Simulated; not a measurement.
# Transmission: linear Hf chain; one atom moved sideways, not relaxed

The transmission of a linear Hf chain; one atom moved sideways, not relaxed, at zero bias (RPBE). The grey steps count the channels that the perfect lead has open at each energy, the most that could pass. Spin–orbit coupling is left out. Both spins are treated alike.

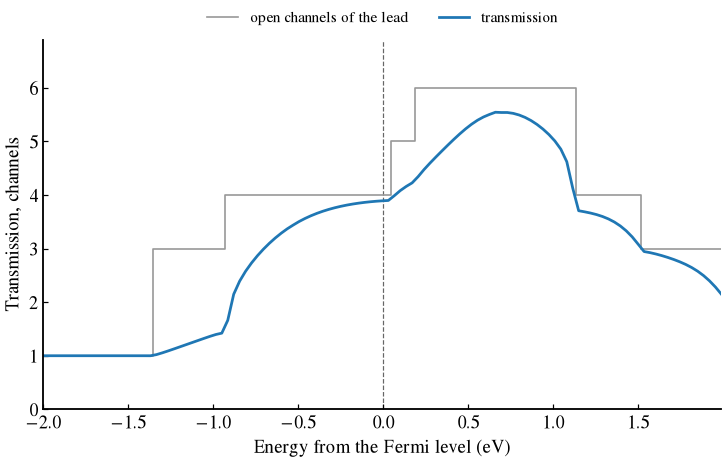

At the Fermi level the lead offers four channels for each spin, of which 3.89 get through. That makes a conductance of 3.89 G₀ (G₀ = 2e²/h). From −2.0 to −1.4 eV over 95 % of what the lead offers passes. The leads are straight, evenly spaced chains, which a free chain of such atoms needn't be. Between the leads the chain isn't straight: an atom stands 0.8 Å off the axis.

Values given without a source come from calculations.

The run (SCF, transmission and DOS, RPBE, Hf, 12 atoms, k-mesh 1×1×4, cutoff 420 eV) took 65 s on 4 threads of AMD EPYC 9B14 (Zen 4), shared host.
